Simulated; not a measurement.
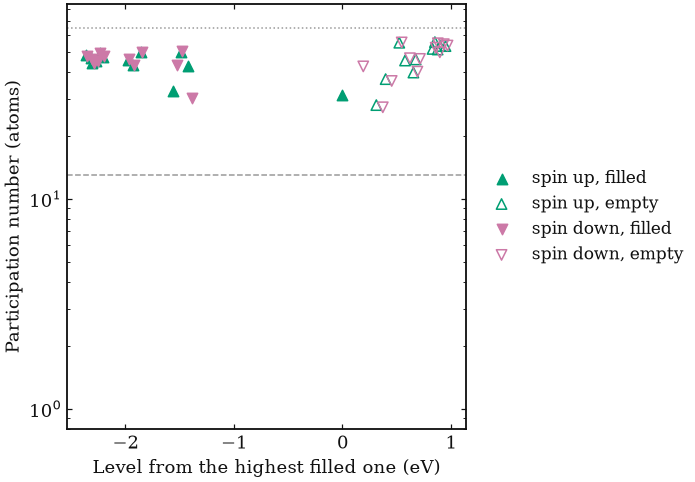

Levels near the gap of a 65-atom cell against the number of atoms over which each spreads (dotted: all atoms; dashed: a fifth of them). Host ZnSnP₂ with interstitial Sn.

Calculation on Zn$_{16}$Sn$_{17}$P$_{32}$ (defect cell), 65 atoms in the cell, cell charge +1 e.

Method: DFT, r2SCAN, PAW, plane waves, one k point, (0.25, 0.25, 0.25), 500 eV cutoff, Fermi-Dirac smearing of 0.01 eV.

Which of these levels are localised (under the dashed line)?

Answer. No level is localised: every one shown spreads over more than a fifth of the cell's atoms.

How far apart are the highest filled and the lowest empty level?

Answer. The lowest empty level lies 0.19 eV above the highest filled one.

What is the spin state?

Answer. The cell's moment is 1.0 μB.

One k point in a finite cell, so levels carry errors of tenths of an eV.

Time and hardware: the r2SCAN single point behind this (65 atoms in its input) took 19 s of wall time on one NVIDIA H100 GPU, with 4 threads of AMD EPYC 7R13. The host was shared, so the time is rough. The program was a development build.
